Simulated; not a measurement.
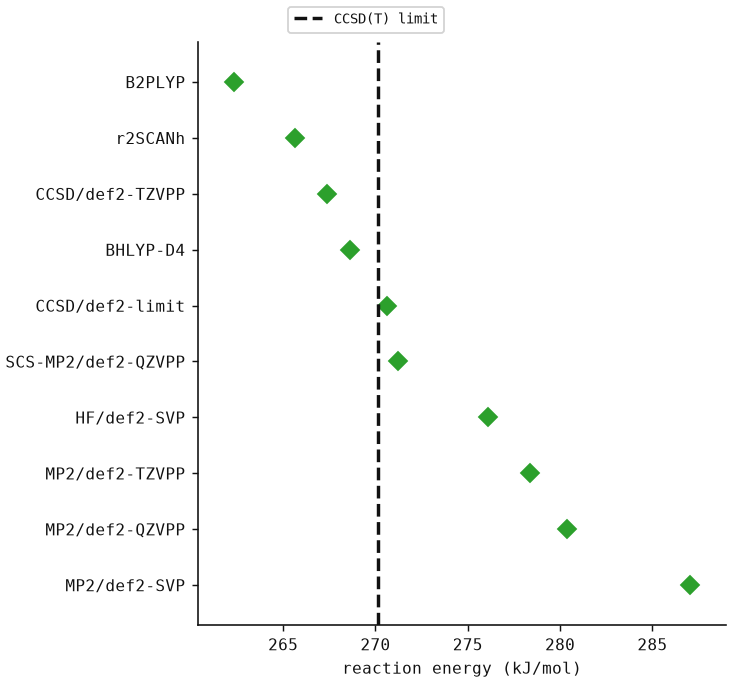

Electronic reaction energy of CH₄B₂O (B1CBO1) → CH₄B₂O (BB1CO1) (SMILES in brackets) at several levels (functionals in def2-TZVPP unless a basis is named), isolated molecules at PBE0-D4 triple-zeta geometries, minima by their frequencies, no zero-point or thermal terms. The line is frozen-core CCSD(T) at the basis limit (MP2 extrapolated from triple and quadruple zeta, plus CCSD(T) less MP2 in a smaller set). B2PLYP holds a correlation term that converges slowly with the basis, so part of the distance to the limit is basis error. No dispersion term is added to B2PLYP and r2SCANh. The distance of CCSD/def2-TZVPP, SCS-MP2/def2-QZVPP, HF/def2-SVP, MP2/def2-TZVPP, MP2/def2-QZVPP and MP2/def2-SVP to the limit includes basis error.

> Which level comes closest to the line (CCSD(T) limit), and which misses most?

Closest CCSD/def2-limit (270.6 kJ/mol), against 270.1 kJ/mol; farthest MP2/def2-SVP (287.0 kJ/mol).

> Give the values.

```tsv
level	kJ/mol	less CCSD(T) limit
B2PLYP	262.4	−7.7
r2SCANh	265.7	−4.5
CCSD/def2-TZVPP	267.4	−2.7
BHLYP-D4	268.6	−1.5
CCSD/def2-limit	270.6	0.5
SCS-MP2/def2-QZVPP	271.2	1.1
HF/def2-SVP	276.1	6.0
MP2/def2-TZVPP	278.4	8.3
MP2/def2-QZVPP	280.4	10.3
MP2/def2-SVP	287.0	16.9
CCSD(T) limit	270.1	0.0
```
